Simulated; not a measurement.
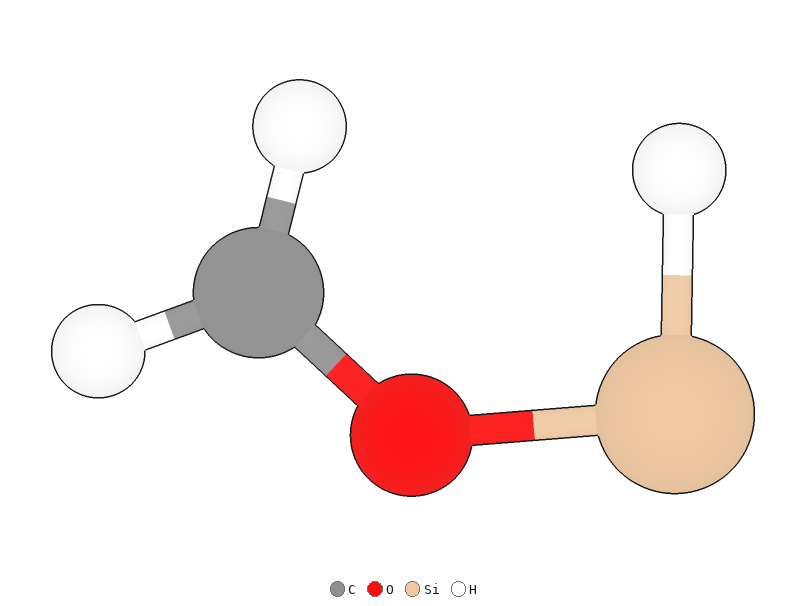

The species is neutral and a spin doublet. The computed structure is the end point of a PBE0-D4/def2-TZVP optimisation. No frequency run is at hand to confirm it as a minimum. Level of theory: UHF-CCSD(T), frozen core/def2-TZVPP.

Give the ⟨S²⟩ of the determinant at this level.

Answer. 0.905.

Give the T1 diagnostic at this level.

Answer. 0.046.

The determinant isn't a pure spin state (⟨S²⟩ up to 0.91).

Run time: a run of the CCSD(T)/def2-TZVPP calculation behind this (6 atoms in its input) took 49 s (wall time) on 2 threads of Arm Neoverse V1. The host was shared with other jobs. The program was a development build.
